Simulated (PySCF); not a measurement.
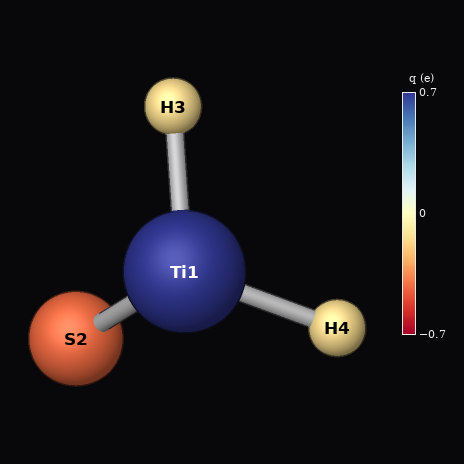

Atoms are coloured by their Mulliken charges. The species is neutral and a spin singlet. The geometry was computed by an optimisation with PBE0/def2-TZVP. Properties computed with RKS-based PBE0, Ti def2-TZVP, S def2-TZVP, H def2-TZVP; non-relativistic; density fitting (PySCF 2.14.0).

List the Mulliken charges.

```tsv
atom	value (e)
Ti1	0.69
S2	−0.42
H3	−0.14
H4	−0.14
```

Mulliken values depend strongly on the basis set and can even reverse the polarity of a bond. The search tried a few shapes and spins; others may lie lower.

Cost: the PySCF run behind this (4 atoms in its input) took 16 s (wall time) on 4 threads (processor not recorded).
